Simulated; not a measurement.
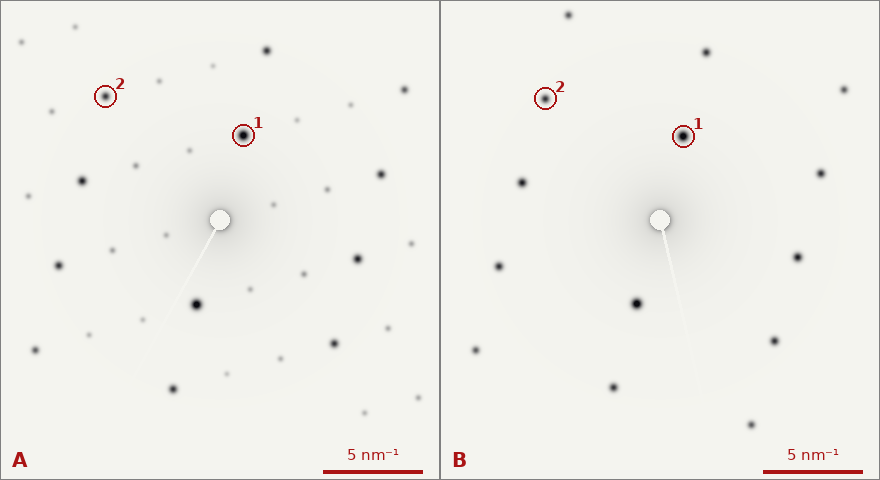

Kinematic electron diffraction patterns (120 kV, B = 0.5 Å², same scale) along [001] of the run's own cell, for the start and the end of one relaxation of RePt2 with DFT, PAW plane waves, r2scan. k mesh 7×7×7. The start is a generated model structure, and the relaxation ends in the nearest stationary point of its symmetry, not necessarily the ground state. Spot 1 is -1 -1 0 and spot 2 is 1 -2 0 in both.

Start structure:

```
Re Pt
1.0
     0.00000    0.00000    3.90775
     2.74291    0.00000    0.00000
     1.37145    4.11137   -1.95387
Re Pt
1 2
Direct
  0.00000 0.00000 0.00000
  0.35300 0.64700 0.70600
  0.64700 0.35300 0.29400
```

Which pattern belongs to the start structure, and which to the relaxed one?

A is the start: its cell gives d(1) = 2.245 Å, d(2) = 1.170 Å and an angle of 58.2°. B is the relaxed structure, with d(1) = 2.267 Å (+1.0 %), d(2) = 1.182 Å (+1.0 %) and 58.9°.

Name reflections whose intensity changes strongly on relaxation.

1 -1 0 fades out of sight.

What did the relaxation do to the structure and the energy?

The volume changed by +1.2 % to 14.87 Å³ an atom; with the mean shift removed, the atoms moved by up to 0.13 Å relative to the cell; the space group stayed Immm (No. 71); the free energy fell by 180 meV an atom. Relaxed cell: a = 3.909 Å, b = 2.783 Å, c = 4.750 Å, α = 72.96°, β = 114.30°, γ = 90.00°.

Run time: the run behind this (3 atoms in its input) took 47 s on 2 threads of Arm Neoverse V2. The command was `dft run input.yaml --threads 2 --pin off --max-ram 3584MiB --backend cpu --events-out ev --progress --plain --runs-dir out`. The host was shared, so the time is rough. The program was a development build.
